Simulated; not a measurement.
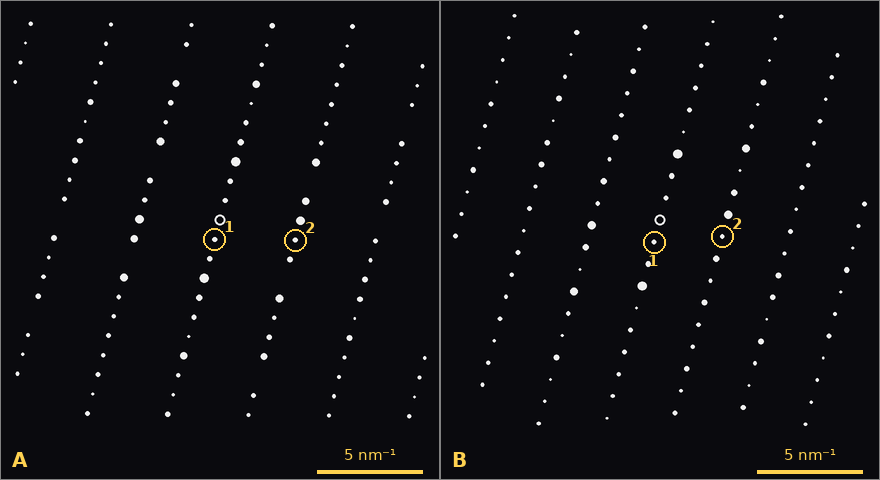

Kinematic electron diffraction patterns (200 kV, B = 0.5 Å², same scale) along [010] of the run's own cell, for the start and the end of one relaxation of B2Br with the program, DFT, PAW plane waves, pbe. k mesh 9×9×3. The start is a generated model structure, and the relaxation ends in the nearest stationary point of its symmetry, not necessarily the ground state. Spot 1 is 0 0 -1 and spot 2 is -1 0 0 in both.

Start structure:

```yaml
crystal:
  lattice:
    - [3.74535, 0.00000, 0.00000]
    - [-1.87267, 3.24356, 0.00000]
    - [0.00000, 0.00000, 9.17408]
  atoms:
    - { symbol: B, position: [0.00000, 0.00000, 0.38000] }
    - { symbol: B, position: [0.00000, 0.00000, 0.62000] }
    - { symbol: B, position: [0.66670, 0.33330, 0.02300] }
    - { symbol: B, position: [0.33330, 0.66670, 0.97700] }
    - { symbol: Br, position: [0.66670, 0.33330, 0.30600] }
    - { symbol: Br, position: [0.33330, 0.66670, 0.69400] }
```

Which pattern belongs to the start structure, and which to the relaxed one?

Answer. B is the start: its cell gives d(1) = 9.174 Å, d(2) = 3.244 Å and an angle of 90.0°. A is the relaxed structure, with d(1) = 10.403 Å (+13.4 %), d(2) = 2.685 Å (-17.2 %) and 90.0°.

Name reflections whose intensity changes strongly on relaxation.

Answer. 1 0 2 fades out of sight; 0 0 4 goes from 0.44 to 25 % of the strongest spot; 0 0 7 goes from 3.6 to 40 % of the strongest spot; 1 0 3 goes from 15 to 57 % of the strongest spot.

What did the relaxation do to the structure and the energy?

Answer. The volume changed by -22.3 % to 14.43 Å³ an atom; with the mean shift removed, the atoms moved by up to 0.45 Å relative to the cell; the space group stayed P-3m1 (No. 164); the free energy fell by 650 meV an atom. Relaxed cell: a = 3.100 Å, b = 3.100 Å, c = 10.403 Å, α = 90.00°, β = 90.00°, γ = 120.00°.

Time and hardware: the run behind this (6 atoms in its input) took 70 s on 2 threads of Arm Neoverse V1. The command was `dft run input.yaml --threads 2 --pin off --max-ram 3584MiB --backend cpu --events-out ev --progress --plain --runs-dir out`. The host was shared, so the time is rough. The program was a development build.
